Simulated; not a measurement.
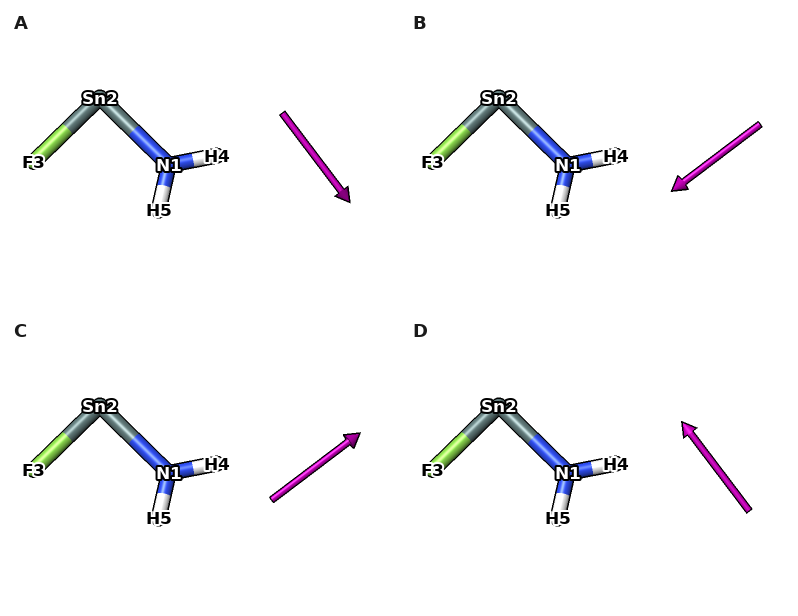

The same molecule four times, each with an arrow. Geometry: atoms displaced at random (about 0.04 Å) from a stationary point of PBE0-D4. Properties computed with RKS PBE0-D4/def2-TZVPP, core potentials on Sn.

**Which arrow points along the dipole moment, from the negative to the positive end?**

C. The dipole moment is 3.08 D; it points from the side of F3 to the side of H4 (the outermost atoms at the two ends).

Time and hardware: the PBE0-D4/def2-TZVPP run behind this (5 atoms in its input) needed 3.5 s on 2 threads (processor not recorded). The program was a development build.
